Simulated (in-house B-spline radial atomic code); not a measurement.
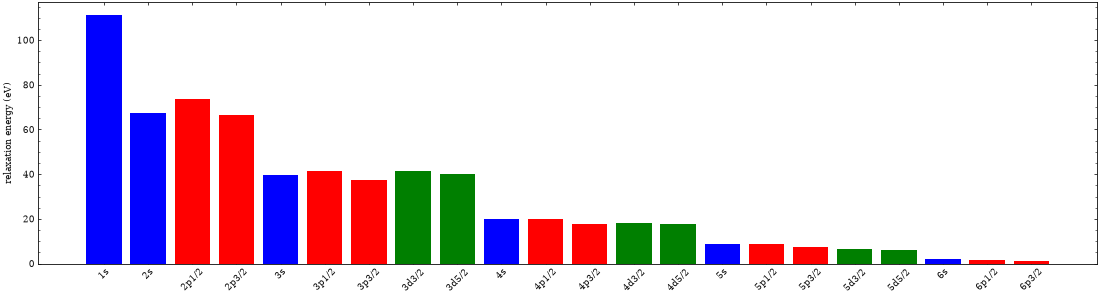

System: Bk²⁺ (Z = 97, 95 electrons), configuration [Rn] 5f9 (open shells shared over both j by 2j + 1). Theory: Dirac-Hartree-Fock, average of configuration, Fermi nucleus, basis-set limit (computed with an in-house B-spline radial code). One electron is taken from each of the shells shown in turn, and the ion is relaxed; bars are coloured by l. The plot shows the relaxation energy, Koopmans' value −ε less the difference of self-consistent energies.

Question: Read the relaxation energies.

Answer: Among the shells shown the largest bar is that of 1s. 1s: −ε = 132.6 keV, relaxed 132.5 keV, relaxation 111.5 eV; 2s: −ε = 25.48 keV, relaxed 25.41 keV, relaxation 67.5 eV; 2p1/2: −ε = 24.59 keV, relaxed 24.52 keV, relaxation 73.7 eV; 2p3/2: −ε = 19.59 keV, relaxed 19.52 keV, relaxation 66.6 eV; 3s: −ε = 6640 eV, relaxed 6600 eV, relaxation 39.5 eV; 3p1/2: −ε = 6235 eV, relaxed 6193 eV, relaxation 41.3 eV; 3p3/2: −ε = 5055 eV, relaxed 5018 eV, relaxation 37.3 eV; 3d3/2: −ε = 4425 eV, relaxed 4384 eV, relaxation 41.2 eV.

Time and hardware: 23 timed runs behind this took 2.4 to 3.2 s of wall time each (median 3 s), on one thread (processor not recorded).
